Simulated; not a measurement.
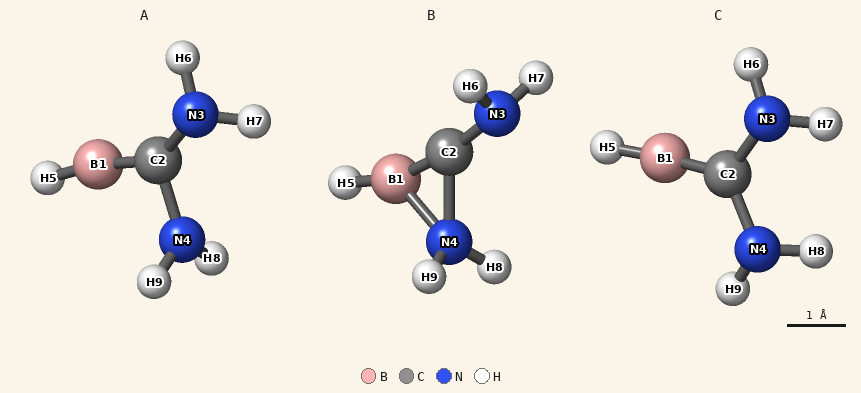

3 geometries from one relaxation of CH5BN2, in shuffled order. A ball-and-stick model, seen at a tilt.

The run was meant to prepare an end point of a later path (torsion) calculation, from a guessed geometry; whether the relaxed structure still is that end point isn't judged here.

These are results of RKS B3LYP/def2-SVP, not measurements. (no spin polarisation; force threshold 0.015 eV/Å; at most 40 steps)

Q: Order the frames from highest to lowest energy.

A: C, A, B. They are steps 0, 13, 30, at +77.0 kJ/mol, +49.3 kJ/mol relative to the last. The largest move after the best rigid fit is that of H6, 1.12 Å. Largest moves by element: H 1.12 Å, N 0.59 Å, B 0.49 Å, C 0.42 Å. Among the contacts that change: B1–N4 2.502 → 1.596 Å, C2–N4 1.425 → 1.576 Å, C2–N3 1.423 → 1.375 Å, B1–H5 1.147 → 1.192 Å. Bond angles that change, for instance: B1–C2–N4 124.0° → 64.9°, B1–C2–N3 124.9° → 170.7°, N3–C2–N4 111.0° → 124.4°. Over 26 accepted moves (30 points after the start) the energy falls by 77.0 kJ/mol. The largest force component goes from 1.1 to 0.0079 eV/Å. The line search rejected the trial steps at points 3, 8, 18, 22 of the run, counted from 0.

The B3LYP/def2-SVP relaxation behind this (9 atoms in its input) took 72 s (wall time) on one thread of Arm Neoverse V2, with a peak memory of 0.15 GiB. Command: `dft run input.yaml --threads 1 --pin off --max-ram 2048MiB --backend cpu --events-out ev --progress --plain --runs-dir out`. The host was shared, and the program was a development build.
